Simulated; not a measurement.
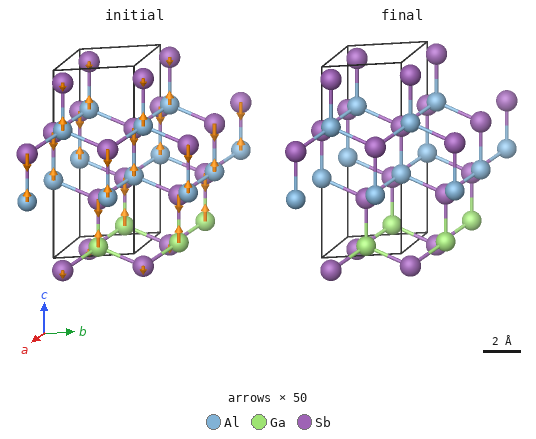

The structure of a crystal of Al$_{2}$GaSb$_{3}$ (a generated structure, set up in P3m1) before (left) and after (right) a relaxation, at one scale. The orange arrows give the displacements (the part carried along by the change of the cell is left out), 50 times their true length.

The picture is a ball-and-stick view of the cell of the calculation, repeated 2 × 2 × 1 with one cell outlined, seen slightly off an axis.

Level of theory: DFT PBE, scalar-relativistic, plane waves, PAW.

Input file:
```yaml
crystal:
  lattice:
    - [4.4568143039, 0.0, 0.0]
    - [-2.228407152, 3.8597144072, 0.0]
    - [0.0, 0.0, 10.5900217725]
  atoms:
    - { symbol: Al, position: [0.6666666667, 0.3333333333, 0.7486000322] }
    - { symbol: Al, position: [0.0, 0.0, 0.4147793318] }
    - { symbol: Ga, position: [0.3333333333, 0.6666666667, 0.0816787059] }
    - { symbol: Sb, position: [0.6666666667, 0.3333333333, 0.0011323104] }
    - { symbol: Sb, position: [0.0, 0.0, 0.668593255] }
    - { symbol: Sb, position: [0.3333333333, 0.6666666667, 0.3352163647] }
basis:
  ecutwfc: 420
kpoints:
  mp_grid: { grid: [12, 12, 4] }
hamiltonian:
  xc: pbe
scf:
  occupations: { method: gaussian, width: 0.01 }
output:
  forces: true
  stress: true
  eigenvalues: true
relax:
  adjacent_minimum: "off"
  f_tol: 0.01
  max_steps: 80
  cell: { stress_tol: 0.05 }
```

Launched with:
```bash
dft run input.yaml --threads 1 --pin off --max-ram 2560MiB --backend cpu --events-out ev --progress --plain --runs-dir out
```

Describe what moved and what it gained.

Answer. After 3 accepted moves (4 points after the start) the energy has fallen by 4.5 meV per atom. The largest force component goes from 0.048 to 0.0019 eV/Å. The pressure goes from −0.40 to 0.00 GPa. The SCF was repeated once at an unchanged geometry on a basis and grid sized afresh for the cell, which shifted the energy by less than 0.05 meV per atom at most. The largest moves relative to the cell, 0.021 Å, are those of Sb5 and Sb6. Sb6 goes along −c. Largest moves by element: Sb 0.021 Å, Ga 0.020 Å, Al 0.016 Å. The drawn cell changes as follows: a = b 4.457 → 4.400 Å (−1.3 %), c 10.590 → 10.774 Å (+1.7 %); the volume changes by −0.8 %. Among the contacts that change: Al1–Sb4 2.674 → 2.695 Å, Ga3–Sb4 2.711 → 2.694 Å, Al1–Sb5 2.709 → 2.694 Å, Al2–Sb5 2.688 → 2.699 Å. The space group stays P3m1 (No. 156). Cost: 110 s on 1 thread of Intel(R) Xeon(R) 6975P-C (Granite Rapids), on a shared host, peak memory 0.71 GiB.
